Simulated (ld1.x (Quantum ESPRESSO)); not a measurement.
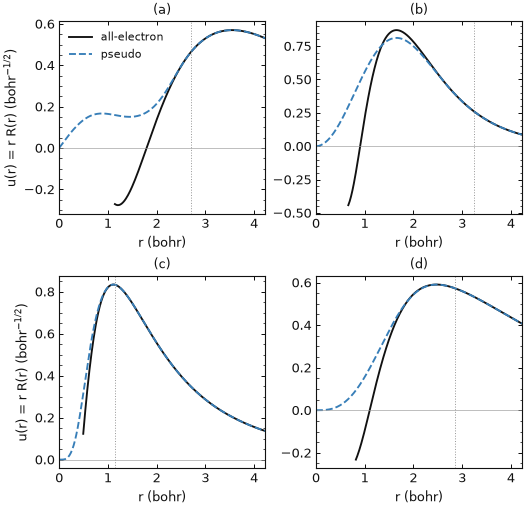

All-electron valence functions (solid) with their pseudo partners (dashed). Dotted lines mark the matching radii. The all-electron curves start outside the innermost oscillations, which aren't drawn.

ld1.x (Quantum ESPRESSO) 7.5, PBEsol, scalar-relativistic. The levels are (a) -4.19 eV, (b) -22.42 eV, (c) -2.37 eV, (d) -2.39 eV.

Question: Identify the atom and the shell in each panel.

Answer: Protactinium (Pa), core [Xe] 4f14 5d10 6s2, valence 5f2 6p6 6d1 7s2 7p0 (neutral): (a) 7s, (b) 6p, (c) 5f, (d) 6d.

Question: Are the pseudo-waves norm-conserving?

Answer: Yes. The TM scheme keeps the all-electron norm inside the radius.

The potential isn't sound: its ghost test gives ghost state below the valence levels: s at -6.0 eV.

The run behind this took 2.4 s of wall time on one thread (processor not recorded).
